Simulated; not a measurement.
## C2H5B2NO: molecular dynamics (part 1 of 2)

System: C2H5B2NO, SMILES C#CBB(N)O.
Method: RKS r2SCAN/def2-SVP.

It belongs to a series of runs on one base structure; here: dynamics from the last frame of an earlier run.

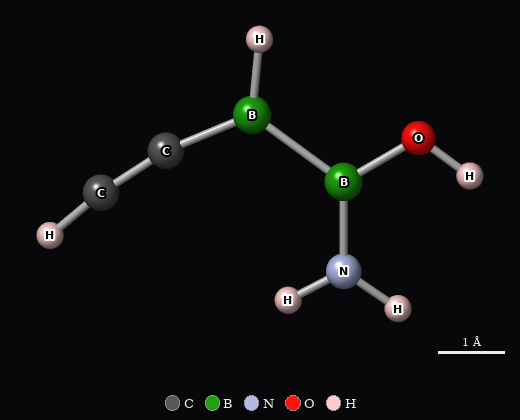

**Figure 1.** The starting structure (ball-and-stick view, seen at a tilt).

Summary

```csv
quantity,value
outcome,finished
mean temperature over the second half,206 K
trajectory,"150 steps, 75 fs"
ensemble,nvt_nose_hoover
temperature in the input,300.0 K
time step,0.5 fs
potential energy (last step),−7035.4023 eV
mean-field energy (last step),−7035.4023 eV
largest force (length of the vector) (last step),1.809 eV/Å
hardware,"2 threads of Arm Neoverse V1, 16 GiB of memory available, shared host"
wall time,5.3 min (CPU time 10 min)
peak memory,0.14 GiB
```

Notes

So short a trajectory is not equilibrated. The mean temperature stays far from the 300 K of the thermostat over the second half: the run isn't equilibrated.

Input
```yaml
crystal:
  periodic: [false, false, false]
  atoms:
    - { symbol: C, position_ang: [2.774178, 0.004297, -0.15065] }
    - { symbol: C, position_ang: [1.72036, -0.621805, -0.27253] }
    - { symbol: B, position_ang: [0.33292, -1.187411, -0.289262] }
    - { symbol: B, position_ang: [-1.016292, -0.147484, 0.044832] }
    - { symbol: "N", position_ang: [-0.918818, 1.228079, 0.385028] }
    - { symbol: O, position_ang: [-2.225417, -0.786728, -0.09281] }
    - { symbol: H, position_ang: [3.620897, 0.676348, -0.074006] }
    - { symbol: H, position_ang: [0.136753, -2.343769, -0.577698] }
    - { symbol: H, position_ang: [-1.696196, 1.897722, 0.405326] }
    - { symbol: H, position_ang: [-0.024836, 1.661989, 0.451554] }
    - { symbol: H, position_ang: [-2.969161, -0.159156, 0.015509] }
basis:
  gaussian: { orbitals: def2-SVP }
hamiltonian:
  xc: r2scan
md:
  timestep: 0.5
  n_steps: 150
  ensemble: nvt_nose_hoover
  temperature: 300.0
  initial_velocities: maxwell_boltzmann
  seed: 317771
scf:
  lower_state_search: "off"
```

Command:
```bash
dft run input.yaml --threads 2 --pin off --max-ram 3072MiB --backend cpu --events-out ev --progress --plain --runs-dir out
```

Log
```
Engine: dft, aarch64-unknown-linux-gnu
Functional definition: r2SCAN
  parameter k0 = 0.174
  parameter k1 = 0.065
  parameter a1 = 4.9479
  exchange = r2scan_x(k0 = k0, k1 = k1, a1 = a1)
  correlation = r2scan_c
these checks for a lower state are left out or cut short: stability, starts, cluster_reference, orbital_swaps, neighbouring_geometries, increment
1229 factors; their error is unknown
mean field evaluation 1: about -7024.5517 eV, gradient 7.2e1 eV
mean field evaluation 2: about -7007.7923 eV, gradient 1.1e2 eV
mean field evaluation 4: about -7035.1605 eV, gradient 1.3e1 eV
mean field evaluation 8: about -7035.6224 eV, gradient 1.7e-1 eV
mean field evaluation 16: about -7035.5906 eV, gradient 5.7e-4 eV
mean field -7035.59064499 eV, -258.5531873086 hartree, gradient 1.3e-6 eV, S^2 0.000000; 0 other end points of the search recorded, 0 dependent functions left out
the calculation of the forces begins
reference -7035.59065568 eV, -258.5531877016 hartree; 21, 21 occupied and 88, 88 virtual orbitals, 1229 factors
md step     0: t =     0.00 fs  T =   300.0 K  F+E_penalty+E_count = -7035.59064499 eV  E_kin = 0.349002 eV  conserved = -7035.24164299 eV  (19 SCF iters)
these checks for a lower state are left out or cut short: stability, starts, cluster_reference, orbital_swaps, neighbouring_geometries, increment
1229 factors; their error is unknown
mean field -7035.58404883 eV, -258.5529449045 hartree, gradient 2.7e-6 eV, S^2 0.000000; 0 other end points of the search recorded, 0 dependent functions left out
the calculation of the forces begins
reference -7035.58405952 eV, -258.5529452973 hartree; 21, 21 occupied and 88, 88 virtual orbitals, 1229 factors
md step     1: t =     0.50 fs  T =   294.4 K  F+E_penalty+E_count = -7035.58404883 eV  E_kin = 0.342519 eV  conserved = -7035.24152965 eV  (22 SCF iters)
[... from here on the SCF iterations and repeated set-up lines of each step are left out, up to the last step ...]
md step     2: t =     1.00 fs  T =   288.3 K  F+E_penalty+E_count = -7035.57694590 eV  E_kin = 0.335442 eV  conserved = -7035.24150398 eV  (22 SCF iters)
md step     3: t =     1.50 fs  T =   282.0 K  F+E_penalty+E_count = -7035.56968435 eV  E_kin = 0.328114 eV  conserved = -7035.24157220 eV  (22 SCF iters)
md step     4: t =     2.00 fs  T =   274.6 K  F+E_penalty+E_count = -7035.56116963 eV  E_kin = 0.319492 eV  conserved = -7035.24168051 eV  (22 SCF iters)
md step     5: t =     2.50 fs  T =   264.7 K  F+E_penalty+E_count = -7035.54968467 eV  E_kin = 0.307940 eV  conserved = -7035.24175135 eV  (22 SCF iters)
md step     6: t =     3.00 fs  T =   251.3 K  F+E_penalty+E_count = -7035.53407876 eV  E_kin = 0.292360 eV  conserved = -7035.24173043 eV  (22 SCF iters)
md step     7: t =     3.50 fs  T =   234.7 K  F+E_penalty+E_count = -7035.51462124 eV  E_kin = 0.273028 eV  conserved = -7035.24161175 eV  (23 SCF iters)
md step     8: t =     4.00 fs  T =   216.4 K  F+E_penalty+E_count = -7035.49311745 eV  E_kin = 0.251711 eV  conserved = -7035.24143414 eV  (23 SCF iters)
md step     9: t =     4.50 fs  T =   198.7 K  F+E_penalty+E_count = -7035.47232127 eV  E_kin = 0.231101 eV  conserved = -7035.24125978 eV  (23 SCF iters)
md step    10: t =     5.00 fs  T =   183.8 K  F+E_penalty+E_count = -7035.45496652 eV  E_kin = 0.213872 eV  conserved = -7035.24114864 eV  (23 SCF iters)
md step    11: t =     5.50 fs  T =   173.4 K  F+E_penalty+E_count = -7035.44282348 eV  E_kin = 0.201759 eV  conserved = -7035.24113593 eV  (23 SCF iters)
md step    12: t =     6.00 fs  T =   167.6 K  F+E_penalty+E_count = -7035.43613923 eV  E_kin = 0.195013 eV  conserved = -7035.24121929 eV  (23 SCF iters)
md step    13: t =     6.50 fs  T =   165.4 K  F+E_penalty+E_count = -7035.43366791 eV  E_kin = 0.192425 eV  conserved = -7035.24136035 eV  (23 SCF iters)
md step    14: t =     7.00 fs  T =   165.0 K  F+E_penalty+E_count = -7035.43326576 eV  E_kin = 0.191912 eV  conserved = -7035.24150091 eV  (23 SCF iters)
md step    15: t =     7.50 fs  T =   164.5 K  F+E_penalty+E_count = -7035.43279724 eV  E_kin = 0.191391 eV  conserved = -7035.24158635 eV  (23 SCF iters)
md step    16: t =     8.00 fs  T =   163.0 K  F+E_penalty+E_count = -7035.43098055 eV  E_kin = 0.189610 eV  conserved = -7035.24158813 eV  (23 SCF iters)
md step    17: t =     8.50 fs  T =   160.4 K  F+E_penalty+E_count = -7035.42782254 eV  E_kin = 0.186564 eV  conserved = -7035.24151720 eV  (23 SCF iters)
md step    18: t =     9.00 fs  T =   157.6 K  F+E_penalty+E_count = -7035.42443238 eV  E_kin = 0.183313 eV  conserved = -7035.24142328 eV  (23 SCF iters)
md step    19: t =     9.50 fs  T =   155.8 K  F+E_penalty+E_count = -7035.42224187 eV  E_kin = 0.181221 eV  conserved = -7035.24137321 eV  (23 SCF iters)
md step    20: t =    10.00 fs  T =   155.6 K  F+E_penalty+E_count = -7035.42198040 eV  E_kin = 0.180972 eV  conserved = -7035.24141279 eV  (23 SCF iters)
md step    21: t =    10.50 fs  T =   156.4 K  F+E_penalty+E_count = -7035.42298739 eV  E_kin = 0.181915 eV  conserved = -7035.24153442 eV  (23 SCF iters)
md step    22: t =    11.00 fs  T =   156.6 K  F+E_penalty+E_count = -7035.42333973 eV  E_kin = 0.182186 eV  conserved = -7035.24167707 eV  (23 SCF iters)
md step    23: t =    11.50 fs  T =   154.4 K  F+E_penalty+E_count = -7035.42078620 eV  E_kin = 0.179613 eV  conserved = -7035.24176235 eV  (23 SCF iters)
md step    24: t =    12.00 fs  T =   148.6 K  F+E_penalty+E_count = -7035.41395139 eV  E_kin = 0.172868 eV  conserved = -7035.24174027 eV  (23 SCF iters)
md step    25: t =    12.50 fs  T =   139.4 K  F+E_penalty+E_count = -7035.40311564 eV  E_kin = 0.162228 eV  conserved = -7035.24161452 eV  (23 SCF iters)
md step    26: t =    13.00 fs  T =   128.5 K  F+E_penalty+E_count = -7035.39017377 eV  E_kin = 0.149532 eV  conserved = -7035.24143715 eV  (23 SCF iters)
md step    27: t =    13.50 fs  T =   118.1 K  F+E_penalty+E_count = -7035.37784709 eV  E_kin = 0.137430 eV  conserved = -7035.24127978 eV  (23 SCF iters)
md step    28: t =    14.00 fs  T =   110.3 K  F+E_penalty+E_count = -7035.36857829 eV  E_kin = 0.128307 eV  conserved = -7035.24119933 eV  (24 SCF iters)
md step    29: t =    14.50 fs  T =   106.1 K  F+E_penalty+E_count = -7035.36363827 eV  E_kin = 0.123419 eV  conserved = -7035.24121479 eV  (24 SCF iters)
md step    30: t =    15.00 fs  T =   105.4 K  F+E_penalty+E_count = -7035.36282107 eV  E_kin = 0.122584 eV  conserved = -7035.24130213 eV  (24 SCF iters)
md step    31: t =    15.50 fs  T =   107.0 K  F+E_penalty+E_count = -7035.36480210 eV  E_kin = 0.124530 eV  conserved = -7035.24141052 eV  (24 SCF iters)
md step    32: t =    16.00 fs  T =   109.7 K  F+E_penalty+E_count = -7035.36792256 eV  E_kin = 0.127653 eV  conserved = -7035.24148708 eV  (23 SCF iters)
md step    33: t =    16.50 fs  T =   112.5 K  F+E_penalty+E_count = -7035.37102025 eV  E_kin = 0.130827 eV  conserved = -7035.24149690 eV  (23 SCF iters)
md step    34: t =    17.00 fs  T =   115.1 K  F+E_penalty+E_count = -7035.37398023 eV  E_kin = 0.133941 eV  conserved = -7035.24143415 eV  (23 SCF iters)
md step    35: t =    17.50 fs  T =   118.6 K  F+E_penalty+E_count = -7035.37781830 eV  E_kin = 0.137987 eV  conserved = -7035.24132548 eV  (23 SCF iters)
md step    36: t =    18.00 fs  T =   124.3 K  F+E_penalty+E_count = -7035.38424387 eV  E_kin = 0.144619 eV  conserved = -7035.24122515 eV  (24 SCF iters)
md step    37: t =    18.50 fs  T =   133.5 K  F+E_penalty+E_count = -7035.39479941 eV  E_kin = 0.155322 eV  conserved = -7035.24119558 eV  (24 SCF iters)
md step    38: t =    19.00 fs  T =   146.5 K  F+E_penalty+E_count = -7035.40989762 eV  E_kin = 0.170475 eV  conserved = -7035.24127381 eV  (24 SCF iters)
md step    39: t =    19.50 fs  T =   162.3 K  F+E_penalty+E_count = -7035.42826940 eV  E_kin = 0.188829 eV  conserved = -7035.24144252 eV  (24 SCF iters)
md step    40: t =    20.00 fs  T =   178.6 K  F+E_penalty+E_count = -7035.44724900 eV  E_kin = 0.207791 eV  conserved = -7035.24163116 eV  (24 SCF iters)
md step    41: t =    20.50 fs  T =   193.0 K  F+E_penalty+E_count = -7035.46386654 eV  E_kin = 0.224479 eV  conserved = -7035.24175242 eV  (24 SCF iters)
md step    42: t =    21.00 fs  T =   203.7 K  F+E_penalty+E_count = -7035.47618342 eV  E_kin = 0.237003 eV  conserved = -7035.24175427 eV  (23 SCF iters)
md step    43: t =    21.50 fs  T =   210.8 K  F+E_penalty+E_count = -7035.48410122 eV  E_kin = 0.245248 eV  conserved = -7035.24164861 eV  (23 SCF iters)
md step    44: t =    22.00 fs  T =   215.5 K  F+E_penalty+E_count = -7035.48919264 eV  E_kin = 0.250718 eV  conserved = -7035.24150285 eV  (23 SCF iters)
md step    45: t =    22.50 fs  T =   219.7 K  F+E_penalty+E_count = -7035.49367970 eV  E_kin = 0.255549 eV  conserved = -7035.24139989 eV  (23 SCF iters)
md step    46: t =    23.00 fs  T =   224.6 K  F+E_penalty+E_count = -7035.49916502 eV  E_kin = 0.261291 eV  conserved = -7035.24139227 eV  (23 SCF iters)
md step    47: t =    23.50 fs  T =   230.5 K  F+E_penalty+E_count = -7035.50581327 eV  E_kin = 0.268113 eV  conserved = -7035.24147789 eV  (23 SCF iters)
md step    48: t =    24.00 fs  T =   236.2 K  F+E_penalty+E_count = -7035.51236044 eV  E_kin = 0.274799 eV  conserved = -7035.24160909 eV  (23 SCF iters)
md step    49: t =    24.50 fs  T =   240.2 K  F+E_penalty+E_count = -7035.51683183 eV  E_kin = 0.279435 eV  conserved = -7035.24172256 eV  (23 SCF iters)
md step    50: t =    25.00 fs  T =   241.0 K  F+E_penalty+E_count = -7035.51751791 eV  E_kin = 0.280358 eV  conserved = -7035.24176979 eV  (23 SCF iters)
md step    51: t =    25.50 fs  T =   238.0 K  F+E_penalty+E_count = -7035.51374638 eV  E_kin = 0.276912 eV  conserved = -7035.24173058 eV  (23 SCF iters)
md step    52: t =    26.00 fs  T =   231.9 K  F+E_penalty+E_count = -7035.50620502 eV  E_kin = 0.269769 eV  conserved = -7035.24161563 eV  (23 SCF iters)
md step    53: t =    26.50 fs  T =   224.1 K  F+E_penalty+E_count = -7035.49676578 eV  E_kin = 0.260761 eV  conserved = -7035.24146281 eV  (23 SCF iters)
md step    54: t =    27.00 fs  T =   216.9 K  F+E_penalty+E_count = -7035.48786898 eV  E_kin = 0.252271 eV  conserved = -7035.24132920 eV  (23 SCF iters)
md step    55: t =    27.50 fs  T =   211.8 K  F+E_penalty+E_count = -7035.48161336 eV  E_kin = 0.246342 eV  conserved = -7035.24127251 eV  (23 SCF iters)
md step    56: t =    28.00 fs  T =   209.6 K  F+E_penalty+E_count = -7035.47886093 eV  E_kin = 0.243809 eV  conserved = -7035.24132156 eV  (23 SCF iters)
md step    57: t =    28.50 fs  T =   209.7 K  F+E_penalty+E_count = -7035.47880992 eV  E_kin = 0.243898 eV  conserved = -7035.24145232 eV  (23 SCF iters)
md step    58: t =    29.00 fs  T =   210.3 K  F+E_penalty+E_count = -7035.47938295 eV  E_kin = 0.244606 eV  conserved = -7035.24159287 eV  (23 SCF iters)
md step    59: t =    29.50 fs  T =   209.5 K  F+E_penalty+E_count = -7035.47833952 eV  E_kin = 0.243774 eV  conserved = -7035.24166126 eV  (23 SCF iters)
md step    60: t =    30.00 fs  T =   206.6 K  F+E_penalty+E_count = -7035.47452737 eV  E_kin = 0.240289 eV  conserved = -7035.24161595 eV  (23 SCF iters)
md step    61: t =    30.50 fs  T =   201.8 K  F+E_penalty+E_count = -7035.46852898 eV  E_kin = 0.234705 eV  conserved = -7035.24148078 eV  (23 SCF iters)
md step    62: t =    31.00 fs  T =   196.8 K  F+E_penalty+E_count = -7035.46231727 eV  E_kin = 0.228922 eV  conserved = -7035.24132968 eV  (23 SCF iters)
md step    63: t =    31.50 fs  T =   193.5 K  F+E_penalty+E_count = -7035.45814600 eV  E_kin = 0.225116 eV  conserved = -7035.24124125 eV  (23 SCF iters)
md step    64: t =    32.00 fs  T =   193.1 K  F+E_penalty+E_count = -7035.45735495 eV  E_kin = 0.224589 eV  conserved = -7035.24125426 eV  (23 SCF iters)
md step    65: t =    32.50 fs  T =   195.3 K  F+E_penalty+E_count = -7035.45976187 eV  E_kin = 0.227182 eV  conserved = -7035.24135205 eV  (24 SCF iters)
md step    66: t =    33.00 fs  T =   199.0 K  F+E_penalty+E_count = -7035.46388826 eV  E_kin = 0.231471 eV  conserved = -7035.24148127 eV  (24 SCF iters)
md step    67: t =    33.50 fs  T =   202.5 K  F+E_penalty+E_count = -7035.46775907 eV  E_kin = 0.235540 eV  conserved = -7035.24158471 eV  (24 SCF iters)
md step    68: t =    34.00 fs  T =   204.4 K  F+E_penalty+E_count = -7035.46978813 eV  E_kin = 0.237839 eV  conserved = -7035.24162512 eV  (24 SCF iters)
md step    69: t =    34.50 fs  T =   204.4 K  F+E_penalty+E_count = -7035.46937121 eV  E_kin = 0.237771 eV  conserved = -7035.24159244 eV  (24 SCF iters)
md step    70: t =    35.00 fs  T =   202.7 K  F+E_penalty+E_count = -7035.46705458 eV  E_kin = 0.235866 eV  conserved = -7035.24150052 eV  (23 SCF iters)
md step    71: t =    35.50 fs  T =   200.8 K  F+E_penalty+E_count = -7035.46431122 eV  E_kin = 0.233560 eV  conserved = -7035.24138276 eV  (23 SCF iters)
md step    72: t =    36.00 fs  T =   200.0 K  F+E_penalty+E_count = -7035.46299704 eV  E_kin = 0.232665 eV  conserved = -7035.24128675 eV  (23 SCF iters)
md step    73: t =    36.50 fs  T =   201.7 K  F+E_penalty+E_count = -7035.46459345 eV  E_kin = 0.234615 eV  conserved = -7035.24126044 eV  (22 SCF iters)
md step    74: t =    37.00 fs  T =   206.1 K  F+E_penalty+E_count = -7035.46947039 eV  E_kin = 0.239762 eV  conserved = -7035.24132748 eV  (22 SCF iters)
md step    75: t =    37.50 fs  T =   212.4 K  F+E_penalty+E_count = -7035.47654702 eV  E_kin = 0.247052 eV  conserved = -7035.24146503 eV  (22 SCF iters)
md step    76: t =    38.00 fs  T =   218.7 K  F+E_penalty+E_count = -7035.48366962 eV  E_kin = 0.254399 eV  conserved = -7035.24160559 eV  (22 SCF iters)
md step    77: t =    38.50 fs  T =   223.2 K  F+E_penalty+E_count = -7035.48865644 eV  E_kin = 0.259698 eV  conserved = -7035.24167088 eV  (22 SCF iters)
md step    78: t =    39.00 fs  T =   225.2 K  F+E_penalty+E_count = -7035.49048345 eV  E_kin = 0.261963 eV  conserved = -7035.24162147 eV  (22 SCF iters)
md step    79: t =    39.50 fs  T =   225.1 K  F+E_penalty+E_count = -7035.48988382 eV  E_kin = 0.261895 eV  conserved = -7035.24148264 eV  (22 SCF iters)
md step    80: t =    40.00 fs  T =   224.8 K  F+E_penalty+E_count = -7035.48895880 eV  E_kin = 0.261519 eV  conserved = -7035.24133124 eV  (22 SCF iters)
md step    81: t =    40.50 fs  T =   226.1 K  F+E_penalty+E_count = -7035.49002013 eV  E_kin = 0.263067 eV  conserved = -7035.24124630 eV  (22 SCF iters)
md step    82: t =    41.00 fs  T =   230.2 K  F+E_penalty+E_count = -7035.49438788 eV  E_kin = 0.267829 eV  conserved = -7035.24126280 eV  (22 SCF iters)
md step    83: t =    41.50 fs  T =   236.9 K  F+E_penalty+E_count = -7035.50184110 eV  E_kin = 0.275610 eV  conserved = -7035.24135865 eV  (22 SCF iters)
md step    84: t =    42.00 fs  T =   245.0 K  F+E_penalty+E_count = -7035.51093076 eV  E_kin = 0.285022 eV  conserved = -7035.24147798 eV  (22 SCF iters)
md step    85: t =    42.50 fs  T =   253.0 K  F+E_penalty+E_count = -7035.51982394 eV  E_kin = 0.294286 eV  conserved = -7035.24156664 eV  (22 SCF iters)
md step    86: t =    43.00 fs  T =   259.6 K  F+E_penalty+E_count = -7035.52714838 eV  E_kin = 0.302058 eV  conserved = -7035.24159475 eV  (22 SCF iters)
md step    87: t =    43.50 fs  T =   264.7 K  F+E_penalty+E_count = -7035.53248061 eV  E_kin = 0.307916 eV  conserved = -7035.24155921 eV  (22 SCF iters)
md step    88: t =    44.00 fs  T =   268.6 K  F+E_penalty+E_count = -7035.53640793 eV  E_kin = 0.312425 eV  conserved = -7035.24147749 eV  (22 SCF iters)
md step    89: t =    44.50 fs  T =   272.4 K  F+E_penalty+E_count = -7035.54024871 eV  E_kin = 0.316872 eV  conserved = -7035.24138188 eV  (22 SCF iters)
md step    90: t =    45.00 fs  T =   277.4 K  F+E_penalty+E_count = -7035.54552604 eV  E_kin = 0.322738 eV  conserved = -7035.24131474 eV  (22 SCF iters)
md step    91: t =    45.50 fs  T =   284.6 K  F+E_penalty+E_count = -7035.55328965 eV  E_kin = 0.331034 eV  conserved = -7035.24131719 eV  (22 SCF iters)
md step    92: t =    46.00 fs  T =   293.7 K  F+E_penalty+E_count = -7035.56348300 eV  E_kin = 0.341691 eV  conserved = -7035.24140632 eV  (22 SCF iters)
md step    93: t =    46.50 fs  T =   303.7 K  F+E_penalty+E_count = -7035.57469504 eV  E_kin = 0.353325 eV  conserved = -7035.24155685 eV  (22 SCF iters)
md step    94: t =    47.00 fs  T =   312.6 K  F+E_penalty+E_count = -7035.58457729 eV  E_kin = 0.363652 eV  conserved = -7035.24170237 eV  (22 SCF iters)
md step    95: t =    47.50 fs  T =   318.5 K  F+E_penalty+E_count = -7035.59086434 eV  E_kin = 0.370476 eV  conserved = -7035.24177125 eV  (22 SCF iters)
md step    96: t =    48.00 fs  T =   320.4 K  F+E_penalty+E_count = -7035.59245873 eV  E_kin = 0.372721 eV  conserved = -7035.24173317 eV  (23 SCF iters)
md step    97: t =    48.50 fs  T =   318.8 K  F+E_penalty+E_count = -7035.58988711 eV  E_kin = 0.370875 eV  conserved = -7035.24162123 eV  (22 SCF iters)
md step    98: t =    49.00 fs  T =   315.1 K  F+E_penalty+E_count = -7035.58480438 eV  E_kin = 0.366512 eV  conserved = -7035.24150953 eV  (21 SCF iters)
md step    99: t =    49.50 fs  T =   310.5 K  F+E_penalty+E_count = -7035.57888359 eV  E_kin = 0.361239 eV  conserved = -7035.24146149 eV  (22 SCF iters)
md step   100: t =    50.00 fs  T =   305.8 K  F+E_penalty+E_count = -7035.57285107 eV  E_kin = 0.355769 eV  conserved = -7035.24149097 eV  (22 SCF iters)
md step   101: t =    50.50 fs  T =   300.6 K  F+E_penalty+E_count = -7035.56625711 eV  E_kin = 0.349687 eV  conserved = -7035.24156243 eV  (22 SCF iters)
md step   102: t =    51.00 fs  T =   293.9 K  F+E_penalty+E_count = -7035.55799455 eV  E_kin = 0.341937 eV  conserved = -7035.24162267 eV  (22 SCF iters)
md step   103: t =    51.50 fs  T =   285.0 K  F+E_penalty+E_count = -7035.54710006 eV  E_kin = 0.331588 eV  conserved = -7035.24163580 eV  (22 SCF iters)
md step   104: t =    52.00 fs  T =   273.7 K  F+E_penalty+E_count = -7035.53332729 eV  E_kin = 0.318398 eV  conserved = -7035.24159442 eV  (22 SCF iters)
md step   105: t =    52.50 fs  T =   260.4 K  F+E_penalty+E_count = -7035.51729080 eV  E_kin = 0.302964 eV  conserved = -7035.24151245 eV  (22 SCF iters)
md step   106: t =    53.00 fs  T =   246.3 K  F+E_penalty+E_count = -7035.50027448 eV  E_kin = 0.286545 eV  conserved = -7035.24141117 eV  (22 SCF iters)
md step   107: t =    53.50 fs  T =   232.7 K  F+E_penalty+E_count = -7035.48389518 eV  E_kin = 0.270736 eV  conserved = -7035.24131328 eV  (22 SCF iters)
md step   108: t =    54.00 fs  T =   221.0 K  F+E_penalty+E_count = -7035.46972641 eV  E_kin = 0.257090 eV  conserved = -7035.24124239 eV  (22 SCF iters)
md step   109: t =    54.50 fs  T =   212.1 K  F+E_penalty+E_count = -7035.45890724 eV  E_kin = 0.246727 eV  conserved = -7035.24122096 eV  (22 SCF iters)
```
